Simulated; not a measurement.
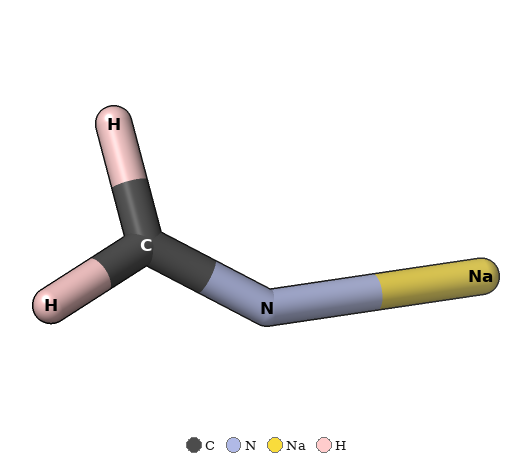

The structure as it stands in the input.

Input:

```yaml
crystal:
  periodic: [false, false, false]
  atoms:
    - {symbol: C, position_ang: [-0.552042, 0.256529, -0.196478]}
    - {symbol: N, position_ang: [0.224417, -0.450857, 0.498135]}
    - {symbol: Na, position_ang: [2.268281, -1.026960, 0.776836]}
    - {symbol: H, position_ang: [-1.674724, 0.293184, -0.010937]}
    - {symbol: H, position_ang: [-0.265932, 0.928103, -1.067555]}
basis:
  gaussian: {orbitals: def2-TZVP}
hamiltonian: {xc: pbe0, dispersion: d4}
relax: {f_tol: 0.005, max_steps: 200}
```

Command:

```sh
dft run in.yaml --threads 2 --pin off --events-out ev --progress --plain --max-ram 4352MiB
```

Result (its end):

```
mean field -6969.61340134 eV, -256.1285683256 hartree, gradient 6.4e-6 eV, S^2 0.000000; 1 other end points of the search recorded, 0 dependent functions left out
the calculation of the forces begins
reference -6969.61344321 eV, -256.1285698642 hartree; 13, 13 occupied and 93, 93 virtual orbitals, 709 factors
Total energy: -6969.66487995 eV, -256.1304601295 hartree
Atom 0 at    -0.530576     0.296463    -0.249940 Å, force    -0.000529     0.000430    -0.000371 eV/Å
Atom 1 at     0.466837    -0.268084     0.231482 Å, force     0.000235    -0.000631    -0.001123 eV/Å
Atom 2 at     2.134089    -1.191939     1.004790 Å, force     0.000064     0.000049     0.000797 eV/Å
Atom 3 at    -1.573542     0.159500     0.128359 Å, force     0.000351    -0.000121     0.000552 eV/Å
Atom 4 at    -0.496809     1.004060    -1.114690 Å, force    -0.000121     0.000273     0.000146 eV/Å
Dipole moment:     1.244224    -0.691713     0.579545 e Å
```

Cost: the PBE0-D4/def2-TZVP run behind this (5 atoms in its input) took 21 s of wall time on 2 threads of Arm Neoverse V2. The host was shared, and the program was a development build.
